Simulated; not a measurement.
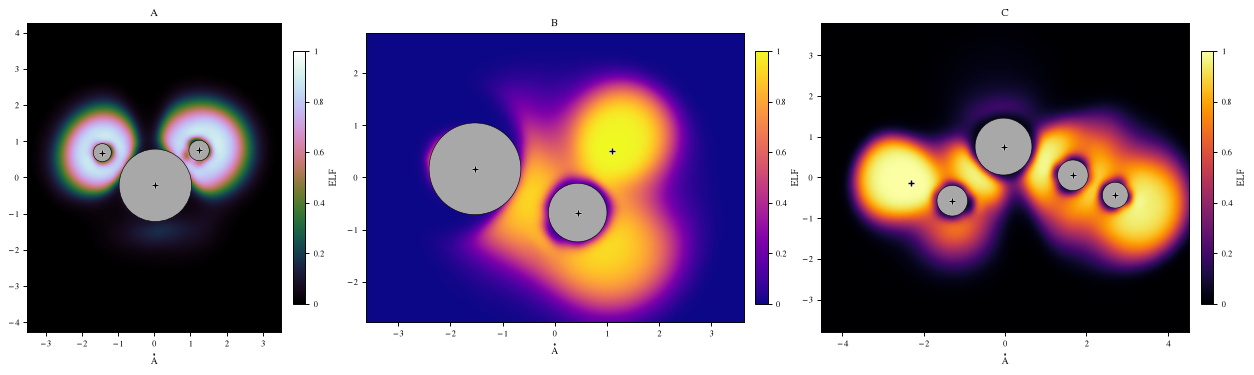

The ELF of 3 systems, each on a plane through atoms (crosses mark nuclei in the plane; grey discs cover the cores).

All numbers below come from RKS PBE0-D4/def2-TZVPP.

System 1: C2H3ClFNSi (SMILES C[Si](F)(Cl)C#N), the plane of atoms C1, Si2 and C5. Geometry: PBE0-D4/def2-TZVP.

| atom | x (Å) | y (Å) | z (Å) |
| --- | --- | --- | --- |
| C | -0.4260 | -0.8876 | 0.8037 |
| Si | 0.4775 | 0.0261 | -0.5028 |
| F | 2.0432 | -0.0476 | -0.2794 |
| Cl | 0.0590 | -0.6572 | -2.3637 |
| C | 0.0424 | 1.8196 | -0.4734 |
| N | -0.2689 | 2.9268 | -0.4209 |
| H | -0.1734 | -0.4856 | 1.7877 |
| H | -1.5037 | -0.7939 | 0.6545 |
| H | -0.1616 | -1.9469 | 0.7773 |

System 2: CrFH2NO2 (SMILES [NH2][Cr](=[O])(=[O])[F]), the plane of atoms O3, Cr2 and F5. Geometry: PBE0-D4/def2-TZVP.

```xyz
7

N    -0.8334    0.6635    0.1642
Cr    0.5485   -0.4127   -0.1215
O     1.2544   -0.6398    1.2334
O     0.0027   -1.7296   -0.7159
F     1.6376    0.3243   -1.2329
H    -0.8920    1.2566    0.9793
H    -1.7177    0.5376   -0.3066
```

System 3: HLiS (SMILES [Li][SH]), the molecular plane. Geometry: PBE0-D4/def2-TZVP.

```xyz
3

Li    1.0279   -1.0726    0.4383
S    -0.6986   -0.1217   -0.3930
H    -0.3402    1.1295   -0.0586
```

Which map belongs to which system?

Answer. Panel A is system 2, CrFH2NO2: the plane holds Cr, O and F. Cr–O (1.54 Å): the ELF peaks at about 0.70 in the valence shell of O, 0.5 Å from its nucleus, and drops to about 0.40 between the two atoms. Panel B is system 3, HLiS: the plane holds Li, S and H. Li–S (2.14 Å): the ELF peaks at about 0.90 in the valence shell of S, 1.0 Å from its nucleus, and falls to about 0.15 next to Li: a largely ionic contact. Panel C is system 1, C2H3ClFNSi: the plane holds C, Si, N and H. C–N (1.15 Å): the ELF peaks at about 0.90 between the atoms (a short, multiple covalent bond).

Run times: 3 timed runs behind this (PBE0-D4/def2-TZVPP single point; inputs of 3 to 9 atoms) took 0.7 to 5.5 s of wall time each, on 2 threads of AMD EPYC 7R13. Launch command of the longest: `dft run in.yaml --threads 2 --pin off --events-out ev --progress --plain --max-ram 32768MiB --backend cpu`. The hosts were shared with other jobs. The program was a development build.
